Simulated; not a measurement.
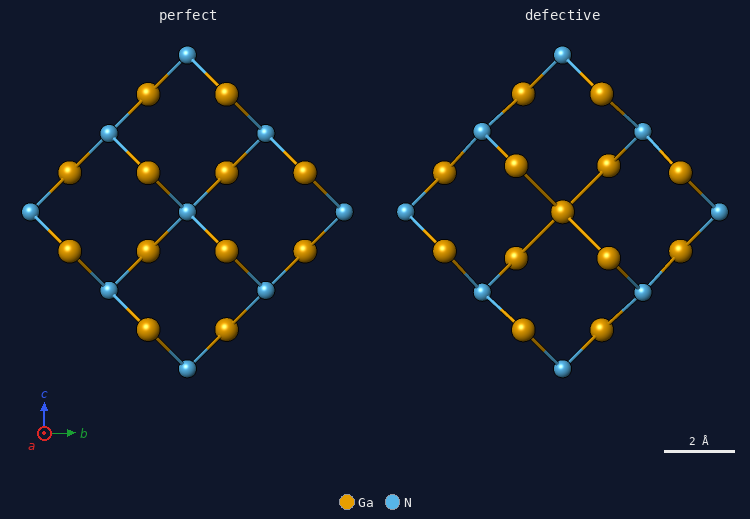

Left: perfect GaN. Right: the same region with one point defect, after relaxing the atoms in a supercell of 64 sites. A ball-and-stick model of the atoms within 4.6 Å of one point, in a slice 3.4 Å thick across the line of sight, seen along the a axis.

Method: DFT, PBEsol, PAW, plane waves. Settings: plane-wave cutoff 420 eV; k-point mesh 1 × 1 × 1; mesh shifted by (0.25, 0.25, 0.25); collinear spin. Fermi-Dirac smearing of 0.01 eV. A uniform background neutralises the charged cell. The axes drawn are those of the host's conventional cell.

Q: What kind of defect was made?

A: A nitrogen atom is replaced by gallium.

The charge state of the cell is +1.

Q: What does the relaxation do around it?

A: In the host the N atom has 4 Ga at 1.95 Å; the Ga atom ends with 4 Ga at 2.29 to 2.30 Å. Of the host's atoms, a gallium atom moves furthest from its site, by 0.35 Å. The cell's net moment is 3.00 μB.

Limits of the set-up: the cell is charged, on a uniform background, and energies carry no finite-size correction.

Timing: the PBEsol relaxation behind this (64 atoms in its input) took 8.9 s of wall time on one NVIDIA GB300 GPU, with 8 threads of Arm Neoverse V2. The machine was shared with other jobs. The program was a development build.
